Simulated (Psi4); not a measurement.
# Excited-state calculation, with input and output: CH₇NOSi

The run: excited-state calculation of CH₇NOSi. Method and program: TDA (CAM-B3LYP)/6-31G*, RKS (Psi4 1.11).

The geometry comes from this level: PBE0-D4/def2-TZVP.

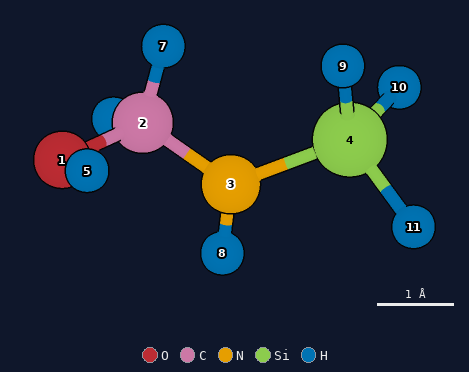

Figure 1. The structure (ball-and-stick view, seen at a tilt; atoms are numbered from 1 in the order of the input).

### Input (ch7nosi.dat)
```python
memory 1600 mb

molecule geom {
  0 1
  O     -2.28278916     3.41756970    -1.26309294
  C     -0.01851932     2.26351395    -0.49246263
  N      0.04062911    -0.38607105    -1.04350677
  Si     0.89289559    -2.69456048     1.07941156
  H     -3.64849423     2.43982540    -0.56559503
  H      1.46812823     3.31287887    -1.47644302
  H      0.28497070     2.49557232     1.55033131
  H      0.06273891    -0.77573257    -2.90961131
  H     -0.40194475    -2.15523265     3.51507956
  H      3.65548622    -2.86387994     1.62157399
  H      0.07010884    -5.16197588     0.02399952
  units bohr
  symmetry c1
}

set basis 6-31G*
set reference rks
set puream true
set scf_type pk
set dft_radial_points 99
set dft_spherical_points 590
set save_jk true

from psi4.driver.procrouting.response.scf_response import tdscf_excitations
e, wfn = energy('cam-b3lyp', return_wfn=True)
states = tdscf_excitations(wfn, states=5, tda=True)
print_variables()
```

Run on 1 thread of AMD EPYC (Zen 3), 24 GiB of memory available, shared host.

Run as:
```bash
psi4 ch7nosi.dat ch7nosi.out -n 1
```

### Log
```
Psi4 1.11 release

   => Loading Basis Set <=

    Name: 6-31G*
    Role: ORBITAL
    Keyword: BASIS

         ---------------------------------------------------------
                                   SCF
                              RKS Reference
                        1 Threads,   1525 MiB Core
         ---------------------------------------------------------

  ==> Geometry <==

    Molecular point group: c1
    Full point group: C1

    Geometry (in Bohr), charge = 0, multiplicity = 1:

       Center              X                  Y                   Z               Mass
    ------------   -----------------  -----------------  -----------------  -----------------
         O           -2.157082023618     3.439581186837    -1.149458859626    15.994914619570
         C            0.107187816382     2.285525436837    -0.378828549626    12.000000000000
         N            0.166336246382    -0.364059563163    -0.929872689626    14.003074004430
         SI           1.018602726382    -2.672548993163     1.193045640374    27.976926534650
         H           -3.522787093618     2.461836886837    -0.451960949626     1.007825032230
         H            1.593835366382     3.334890356837    -1.362808939626     1.007825032230
         H            0.410677836382     2.517583806837     1.663965390374     1.007825032230
         H            0.188446046382    -0.753721083163    -2.795977229626     1.007825032230
         H           -0.276237613618    -2.133221163163     3.628713640374     1.007825032230
         H            3.781193356382    -2.841868453163     1.735208070374     1.007825032230
         H            0.195815976382    -5.139964393163     0.137633600374     1.007825032230

  Running in c1 symmetry.

  Rotational constants: A =      0.70292  B =      0.08475  C =      0.08434 [cm^-1]
  Rotational constants: A =  21072.96309  B =   2540.74630  C =   2528.53487 [MHz]
  Nuclear repulsion =  173.728160483475762

  Charge       = 0
  Multiplicity = 1
  Electrons    = 42
  Nalpha       = 21
  Nbeta        = 21

  ==> Algorithm <==

  SCF Algorithm Type is PK.
  DIIS enabled.
  MOM disabled.
  Fractional occupation disabled.
  Guess Type is SAD.
  Energy threshold   = 1.00e-06
  Density threshold  = 1.00e-06
  Integral threshold = 1.00e-12

  ==> Primary Basis <==

  Basis Set: 6-31G*
    Blend: 6-31G*
    Number of shells: 40
    Number of basis functions: 74
    Number of Cartesian functions: 78
    Spherical Harmonics?: true
    Max angular momentum: 2

  ==> DFT Potential <==

   => LibXC <=

    Version 7.1.2

   => Composite Functional: CAM-B3LYP <=

    CAM-B3LYP Hyb-GGA Exchange-Correlation Functional

    Deriv               =              1
    GGA                 =           TRUE
    Meta                =          FALSE

    Exchange Hybrid     =           TRUE
    MP2 Hybrid          =          FALSE

   => Exchange Functionals <=

    0.3500         Becke 88 [omega = 0.3300]
    0.4600   Short-range recipe for B88 functional - erf [omega = 0.3300]

   => Exact (HF) Exchange <=

    0.4600            HF,LR [omega = 0.3300]
    0.1900               HF

   => Correlation Functionals <=

    0.1900   Vosko, Wilk & Nusair (VWN5)
    0.8100   Lee, Yang & Parr

   => LibXC Density Thresholds  <==

    XC_HYB_GGA_XC_CAM_B3LYP:  1.00E-14

   => Molecular Quadrature <=

    Radial Scheme          =       TREUTLER
    Pruning Scheme         =           NONE
    Nuclear Scheme         =       TREUTLER

    Blocking Scheme        =         OCTREE
    BS radius alpha        =              1
    Pruning alpha          =              1
    Radial Points          =             99
    Spherical Points       =            590
    Total Points           =         607665
    Total Blocks           =           4289
    Max Points             =            256
    Max Functions          =             73
    Weights Tolerance      =       1.00E-15

  ==> Integral Setup <==

  Using in-core PK algorithm.
   Calculation information:
      Number of atoms:                  11
      Number of AO shells:              40
      Number of primitives:            100
      Number of atomic orbitals:        78
      Number of basis functions:        74

      Integral cutoff                 1.00e-12
      Number of threads:                 1

  Performing in-core PK
  Using 11555100 doubles for integral storage.
  We computed 308530 shell quartets total.
  Whereas there are 336610 unique shell quartets.

  Computing range-separated integrals for PK
  We computed 308530 wK shell quartets total.
  Whereas there are 336610 wK unique shell quartets.

  ==> DiskJK: Disk-Based J/K Matrices <==

    J tasked:                  Yes
    K tasked:                  Yes
    wK tasked:                 Yes
    Omega:               3.300E-01
    Memory [MiB]:              228
    Schwarz Cutoff:          1E-12

  Cached 50.0% of DFT collocation blocks in 0.529 [GiB].

  Minimum eigenvalue in the overlap matrix is 6.9510053880E-03.
  Reciprocal condition number of the overlap matrix is 1.4012200341E-03.
    Using symmetric orthogonalization.

  ==> Pre-Iterations <==

  SCF Guess: Superposition of Atomic Densities via on-the-fly atomic UHF (no occupation information).

   -------------------------
    Irrep   Nso     Nmo
   -------------------------
     A         74      74
   -------------------------
    Total      74      74
   -------------------------

  ==> Iterations <==

                        Total Energy        Delta E     RMS |[F,P]|

   @RKS iter SAD:  -461.06242316204873   -4.61062e+02   0.00000e+00
   @RKS iter   1:  -461.46814109701802   -4.05718e-01   9.50517e-03 DIIS/ADIIS
   @RKS iter   2:  -461.43603023259226    3.21109e-02   1.04080e-02 DIIS/ADIIS
   @RKS iter   3:  -461.68219262914408   -2.46162e-01   6.03260e-04 DIIS/ADIIS
   @RKS iter   4:  -461.68305698519691   -8.64356e-04   2.27478e-04 DIIS/ADIIS
   @RKS iter   5:  -461.68317312993491   -1.16145e-04   9.96124e-05 DIIS
   @RKS iter   6:  -461.68319389831669   -2.07684e-05   2.01990e-05 DIIS
   @RKS iter   7:  -461.68319492965338   -1.03134e-06   5.96771e-06 DIIS
   @RKS iter   8:  -461.68319502641242   -9.67590e-08   1.10533e-06 DIIS
   @RKS iter   9:  -461.68319503119608   -4.78366e-09   1.42216e-07 DIIS
  Energy and wave function converged.

  ==> Post-Iterations <==

   Electrons on quadrature grid:
      Ntotal   =   41.9999982754 ; deviation = -1.725e-06

    Orbital Energies [Eh]
    ---------------------

    Doubly Occupied:

       1A    -66.197137     2A    -19.205074     3A    -14.386004
       4A    -10.328036     5A     -5.359566     6A     -3.718451
       7A     -3.717737     8A     -3.717007     9A     -1.105754
      10A     -0.953692    11A     -0.736468    12A     -0.631173
      13A     -0.598682    14A     -0.523260    15A     -0.510575
      16A     -0.478780    17A     -0.416828    18A     -0.412638
      19A     -0.394402    20A     -0.345977    21A     -0.306431

    Virtual:

      22A      0.070805    23A      0.113407    24A      0.127756
      25A      0.151596    26A      0.164036    27A      0.189162
      28A      0.210338    29A      0.229377    30A      0.256776
      31A      0.274821    32A      0.286975    33A      0.320440
      34A      0.352663    35A      0.439103    36A      0.548977
      37A      0.617187    38A      0.641974    39A      0.673369
      40A      0.715285    41A      0.739379    42A      0.759171
      43A      0.828510    44A      0.865839    45A      0.891840
      46A      0.909765    47A      0.958110    48A      0.988855
      49A      0.992633    50A      1.077287    51A      1.081691
      52A      1.139612    53A      1.155261    54A      1.181284
      55A      1.231307    56A      1.238372    57A      1.358376
      58A      1.460197    59A      1.513759    60A      1.722701
      61A      1.765902    62A      1.813600    63A      1.886375
      64A      2.029196    65A      2.135294    66A      2.173214
      67A      2.191219    68A      2.328116    69A      2.460827
      70A      2.484504    71A      2.549084    72A      2.694031
      73A      2.779082    74A      2.927768

    Final Occupation by Irrep:
              A
    DOCC [    21 ]
    NA   [    21 ]
    NB   [    21 ]

  @RKS Final Energy:  -461.68319503119608

   => Energetics <=

    Nuclear Repulsion Energy =            173.7281604834757616
    One-Electron Energy =                -980.0819140838874546
    Two-Electron Energy =                 377.6685413482503577
    DFT Exchange-Correlation Energy =     -32.9979827790347713
    Empirical Dispersion Energy =           0.0000000000000000
    VV10 Nonlocal Energy =                  0.0000000000000000
    Total Energy =                       -461.6831950311960782

Computation Completed

Properties will be evaluated at   0.000000,   0.000000,   0.000000 [a0]

Properties computed using the SCF density matrix

 Multipole Moments:

 ------------------------------------------------------------------------------------
     Multipole            Electronic (a.u.)      Nuclear  (a.u.)        Total (a.u.)
 ------------------------------------------------------------------------------------

 L = 1.  Multiply by 2.5417464519 to convert [e a0] to [Debye]
 Dipole X            :         -1.1231889            1.1822065            0.0590176
 Dipole Y            :          0.9167876           -1.2887648           -0.3719771
 Dipole Z            :         -1.2704403            1.2796615            0.0092212
 Magnitude           :                                                    0.3767427

 ------------------------------------------------------------------------------------

	total time  =         18 seconds =       0.30 minutes

******************************************************************************************
**********                               WARNING                                **********
**********       The names of excited state variables changed between 1.5       **********
**********     and 1.6. For a quick solution, remove the symmetry specifier     **********
**********   from the variable name. For full details, see 'Notes on Psivars'   **********
**********                        in the documentation.                         **********
******************************************************************************************

         ---------------------------------------------------------
                         TDSCF excitation energies
         ---------------------------------------------------------

  ==> Options <==

     Residual threshold  : 1.0000e-04
     Initial guess       : denominators
     Reference           : RHF
     Solver type         : TDA (Davidson)

  ==> Requested Excitations <==

      5 singlet states with A symmetry

  ==> Seeking the lowest 5 singlet states with A symmetry

                         Generalized Davidson Solver

  ==> Options <==

    Max number of iterations        = 60
    Eigenvector tolerance           = 1.0000e-04
    Max number of expansion vectors = 1000

  => Iterations <=
                           Max[D[value]]     Max[|R|]   # vectors
  DavidsonSolver iter   1:   3.30240e-01  5.58025e-02     20
  DavidsonSolver iter   2:   6.84104e-03  2.58948e-02     25
  DavidsonSolver iter   3:   9.05061e-04  8.74456e-03     30
  DavidsonSolver iter   4:   1.49601e-04  3.71205e-03     35
  DavidsonSolver iter   5:   2.65332e-05  1.35251e-03     40
  DavidsonSolver iter   6:   3.58326e-06  4.39737e-04     45
  DavidsonSolver iter   7:   3.38233e-07  1.36721e-04     48
  DavidsonSolver iter   8:   2.45210e-08  5.43509e-05     49      Converged

******************************************************************************************
**********                               WARNING                                **********
**********  Length-gauge rotatory strengths are **NOT** gauge-origin invariant  **********
******************************************************************************************

                                    Excitation Energy         Total Energy        Oscillator Strength             Rotatory Strength
     #   Sym: GS->ES (Trans)        au              eV              au          au (length)    au (velocity)    au (length)    au (velocity)
    ---- -------------------- --------------- --------------- --------------- --------------- --------------- --------------- ---------------
     1        A->A (1 A)       0.24423         6.64573        -461.43897       0.0247          0.0516          0.0809          0.0816
     2        A->A (1 A)       0.28757         7.82504        -461.39563       0.0013          0.0038         -0.0102         -0.0261
     3        A->A (1 A)       0.30414         8.27598        -461.37906       0.0184          0.0241          0.0517          0.0560
     4        A->A (1 A)       0.31566         8.58964        -461.36753       0.0267          0.0104          0.0005         -0.0068
     5        A->A (1 A)       0.32370         8.80844        -461.35949       0.0064          0.0089         -0.0490         -0.0413

Contributing excitations
Only contributions with abs(coeff) > 1.00e-01 will be printed:

Excited State    1 (1 A):   0.24423 au   186.56 nm f = 0.0247
  Sums of squares: Xssq =  1.000000e+00
     20a  ->  22a    -0.171614 ( 2.945%)
     21a  ->  22a     0.971803 (94.440%)

Excited State    2 (1 A):   0.28757 au   158.45 nm f = 0.0013
  Sums of squares: Xssq =  1.000000e+00
     20a  ->  23a     0.137773 ( 1.898%)
     21a  ->  23a    -0.975669 (95.193%)

Excited State    3 (1 A):   0.30414 au   149.81 nm f = 0.0184
  Sums of squares: Xssq =  1.000000e+00
     20a  ->  22a     0.666718 (44.451%)
     20a  ->  23a    -0.114873 ( 1.320%)
     20a  ->  24a     0.269674 ( 7.272%)
     20a  ->  25a     0.469026 (21.999%)
     21a  ->  24a     0.351292 (12.341%)
     21a  ->  25a     0.302302 ( 9.139%)

Excited State    4 (1 A):   0.31566 au   144.34 nm f = 0.0267
  Sums of squares: Xssq =  1.000000e+00
     17a  ->  22a     0.151120 ( 2.284%)
     20a  ->  22a     0.289966 ( 8.408%)
     21a  ->  24a    -0.599300 (35.916%)
     21a  ->  25a     0.160478 ( 2.575%)
     21a  ->  26a    -0.670547 (44.963%)

Excited State    5 (1 A):   0.32370 au   140.76 nm f = 0.0064
  Sums of squares: Xssq =  1.000000e+00
     19a  ->  22a    -0.187880 ( 3.530%)
     20a  ->  22a    -0.512138 (26.228%)
     20a  ->  24a     0.150957 ( 2.279%)
     20a  ->  26a     0.185232 ( 3.431%)
     21a  ->  22a    -0.144412 ( 2.085%)
     21a  ->  24a     0.339623 (11.534%)
     21a  ->  25a     0.548846 (30.123%)
     21a  ->  26a    -0.371157 (13.776%)
     21a  ->  28a     0.103876 ( 1.079%)

******************************************************************************************
**********                               WARNING                                **********
**********       The names of excited state variables changed between 1.5       **********
**********     and 1.6. For a quick solution, remove the symmetry specifier     **********
**********   from the variable name. For full details, see 'Notes on Psivars'   **********
**********                        in the documentation.                         **********
******************************************************************************************

  Variable Map:
  ----------------------------------------------------------------------------
  "CURRENT ENERGY"              =>    -461.683195031196
  "CURRENT REFERENCE ENERGY"    =>    -461.683195031196
  "DD SOLVATION ENERGY"         =>       0.000000000000
  "DFT FUNCTIONAL TOTAL ENERGY" =>    -461.683195031196
  "DFT TOTAL ENERGY"            =>    -461.683195031196
  "DFT VV10 ENERGY"             =>       0.000000000000
  "DFT XC ENERGY"               =>     -32.997982779035
  "GRID ELECTRONS ALPHA"        =>      20.999999137703
  "GRID ELECTRONS BETA"         =>      20.999999137703
  "GRID ELECTRONS TOTAL"        =>      41.999998275407
  "NUCLEAR REPULSION ENERGY"    =>     173.728160483476
  "ONE-ELECTRON ENERGY"         =>    -980.081914083887
  "PCM POLARIZATION ENERGY"     =>       0.000000000000
  "PE ENERGY"                   =>       0.000000000000
  "SCF ITERATION ENERGY"        =>    -461.683195031196
  "SCF ITERATIONS"              =>       9.000000000000
  "SCF TOTAL ENERGY"            =>    -461.683195031196
  "TWO-ELECTRON ENERGY"         =>     377.668541348250
  "XC GRID RADIAL POINTS"       =>      99.000000000000
  "XC GRID SPHERICAL POINTS"    =>     590.000000000000
  "XC GRID TOTAL POINTS"        =>  607665.000000000000

  Array Variable Map:
  ----------------------------------------------------------------------------
  "CURRENT DIPOLE"              =>       0.059017619415 ... 0.009221238364 1 by 3
  "SCF DIPOLE"                  =>       0.059017619415 ... 0.009221238364 1 by 3
  "SCF TOTAL ENERGIES"          =>    -461.062423162049 ... -461.683195031196 1 by 10

    Psi4 run time: 0:01:12.53
```

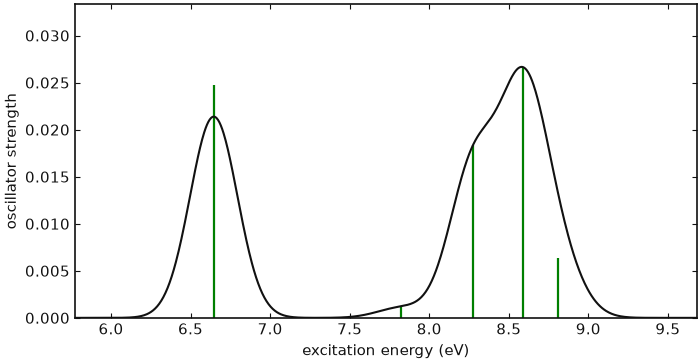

Figure 2. Computed excitations as sticks (degenerate states added up, dark ones marked on the axis), with a Gaussian envelope of 0.35 eV full width at half maximum, scaled to the tallest. Of the 5 states the lowest lies at 6.65 eV (f = 0.025); the strongest line is at 8.59 eV, or 144 nm (f = 0.027).

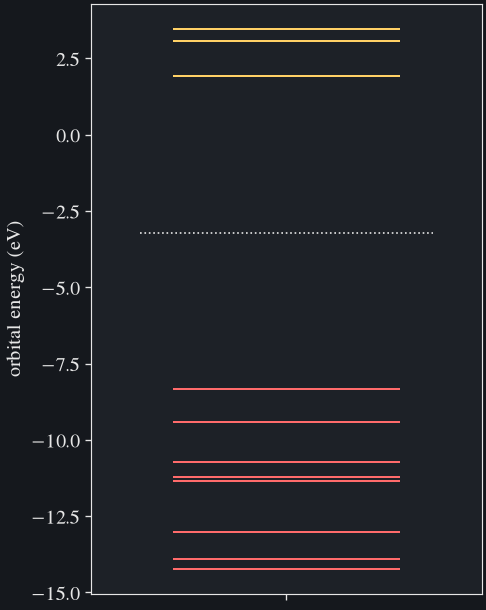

Figure 3. Orbital energies near the frontier; the dotted line parts filled from empty levels, and levels within 0.02 eV of each other stand side by side. Highest filled −8.34 eV, lowest empty 1.93 eV, 10.27 eV apart.

### Results in brief

| quantity | value |
| --- | --- |
| outcome | converged |
| total energy | −461.683195 hartree |
| basis functions | 74 |
| HOMO | −8.34 eV |
| LUMO | 1.93 eV |
| dipole moment | 0.96 D |
| lowest excitation | 6.65 eV |
| wall time | 74 s |
| peak memory | 0.89 GiB |
